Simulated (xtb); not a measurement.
# C$_{6}$H$_{9}$N: geometry relaxation (part 3 of 3)

The same run, continued: C$_{6}$H$_{9}$N; GFN2-xTB (xtb 6.7.1 later snapshot). The geometry comes from this level: GFN2-xTB.

Geometry of the input (Å):
```
N  1.1731  -2.6996  0.4381
C  0.8722  -1.6277  0.6989
C  0.4865  -0.2746  1.0174
C  1.0945  0.7077  0.0068
C  0.1945  0.5788  -1.2269
C  -1.1705  0.0798  -0.7117
C  -1.0216  -0.0833  0.8055
H  0.7958  -0.0647  2.0459
H  2.1373  0.4828  -0.2154
H  1.0389  1.7159  0.4203
H  0.1073  1.5299  -1.7505
H  0.6189  -0.1459  -1.9218
H  -1.4136  -0.8800  -1.1673
H  -1.9731  0.7752  -0.9535
H  -1.6043  -0.9190  1.1917
H  -1.3360  0.8247  1.3226
```

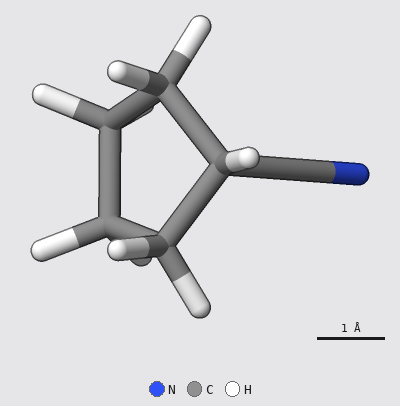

**Figure 1.** The geometry at step 5 of the log (stick view, seen at a tilt).

Trajectory as extended XYZ, continued
```
16
Properties=species:S:1:pos:R:3 step=4 energy=-553.25244
N     1.1742   -2.6996    0.4381
C     0.8720   -1.6280    0.6985
C     0.4865   -0.2750    1.0170
C     1.0945    0.7077    0.0069
C     0.1945    0.5785   -1.2269
C    -1.1706    0.0799   -0.7117
C    -1.0217   -0.0831    0.8054
H     0.7960   -0.0654    2.0455
H     2.1374    0.4837   -0.2151
H     1.0381    1.7159    0.4207
H     0.1076    1.5295   -1.7506
H     0.6189   -0.1465   -1.9214
H    -1.4140   -0.8799   -1.1673
H    -1.9731    0.7755   -0.9535
H    -1.6049   -0.9184    1.1919
H    -1.3354    0.8252    1.3225
16
Properties=species:S:1:pos:R:3 step=5 energy=-553.25244
N     1.1743   -2.6996    0.4381
C     0.8720   -1.6280    0.6983
C     0.4865   -0.2750    1.0170
C     1.0945    0.7078    0.0069
C     0.1945    0.5784   -1.2269
C    -1.1706    0.0799   -0.7117
C    -1.0217   -0.0830    0.8054
H     0.7960   -0.0655    2.0455
H     2.1374    0.4839   -0.2151
H     1.0379    1.7159    0.4207
H     0.1077    1.5294   -1.7507
H     0.6189   -0.1467   -1.9213
H    -1.4141   -0.8799   -1.1673
H    -1.9730    0.7756   -0.9535
H    -1.6049   -0.9183    1.1919
H    -1.3354    0.8252    1.3226
```

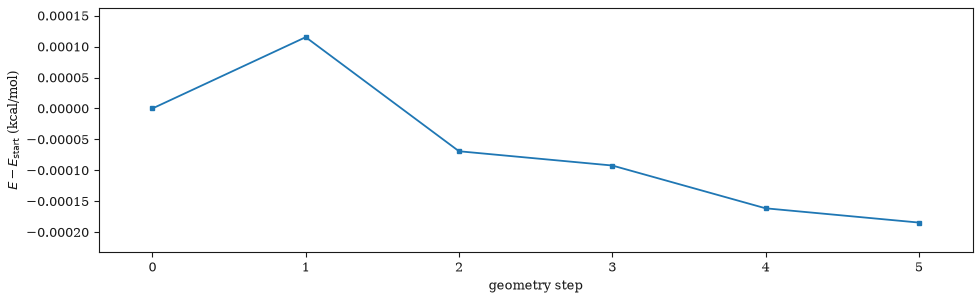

**Figure 2.** Progress of the relaxation, step by step (steps are counted from 0). No atom moves by more than 0.005 Å after the best rigid fit. The energy falls by next to nothing (0.0 kcal/mol) in 5 geometry steps.

Results in brief

- outcome: converged
- electrons treated: 38
- total energy: −20.331652 hartree
- dispersion energy: −0.010794 hartree
- basis functions: 37
- HOMO: −11.34 eV
- LUMO: −5.52 eV
- dipole moment: 3.81 D
- peak memory: 0.072 GiB

Run time: the xtb run behind this (16 atoms in its input) took 0.07 s of wall time on one thread of Arm Neoverse V1. The command was `xtb coord --opt vtight -P 1 > out.txt 2> xtb.err`. The host was shared with other jobs.
